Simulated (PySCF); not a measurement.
# Single-point calculation of CH$_{4}$S$_{2}$ (charge +1)

- system: CH$_{4}$S$_{2}$, charge +1, multiplicity 2
- method: SCS-MP2/aug-cc-pVDZ, UHF (PySCF 2.14.0)

The geometry is that of the parent species in another charge or spin state. The geometry comes from this level: PBE0-D4/def2-TZVP.

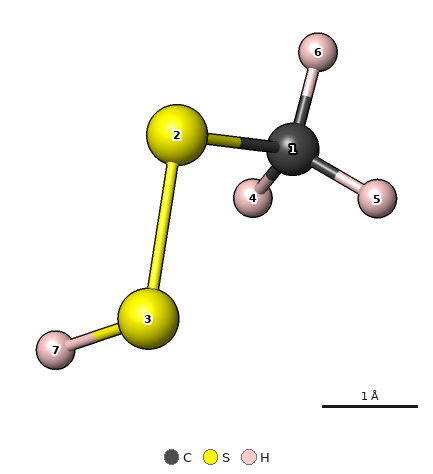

Fig. 1: The structure as given in the input (ball-and-stick view, seen at a tilt; atoms are numbered from 1 in the order of the input). Bond lengths as drawn: C–H 1.09 Å, C–S 1.80 Å, H–S 1.35 Å and S–S 2.04 Å.

Key numbers:

```tsv
quantity	value
outcome	converged
total energy	−835.361690 hartree
SCF energy	−834.960387 hartree
correlation energy	−0.401303 hartree
basis functions	113
⟨S²⟩	0.766
hardware	1 thread of Arm Neoverse V1, 24 GiB of memory available, shared host
wall time	8.1 s
peak memory	0.33 GiB
```

Remarks:

Further notes kept with the run: dipole of an ion depends on the origin.

Input (job.py):
```python
from pyscf import gto, mp

system = gto.Mole()
system.atom = '''
C     -0.757700     0.531000    -0.254500
S      0.410700     0.313400     1.100600
S      1.938900    -0.712100     0.227800
H     -1.170500    -0.425600    -0.574100
H     -0.285300     1.039300    -1.094100
H     -1.562500     1.156200     0.139800
H      1.487600    -1.970200     0.408600
'''
system.max_memory = 1860
system.charge = 1
system.spin = 1
system.basis = 'aug-cc-pvdz'
system.verbose = 3
system.build()

mf = system.UHF()
mf.conv_tol = 1e-10
mf.kernel()
if not mf.converged:
    mf = mf.newton().run(mf.mo_coeff, mf.mo_occ)

pt = mp.MP2(mf, frozen=11).run()
e_tot = mf.e_tot + 1.2 * pt.e_corr_os + pt.e_corr_ss / 3
print('E = %.10f Eh' % e_tot)
```

Command:
```bash
OMP_NUM_THREADS=1 python job.py
```

What the program printed:
```
WARN: HOMO -0.255833696580059 >= LUMO -0.255833696580059

converged SCF energy = -834.960386730895  <S^2> = 0.76617762  2S+1 = 2.0161127
E(UMP2) = -835.363765547052  E_corr = -0.403378816156658
E(SCS-UMP2) = -835.361689517314  E_corr = -0.401302786418722
E = -835.3616895173 Eh
```
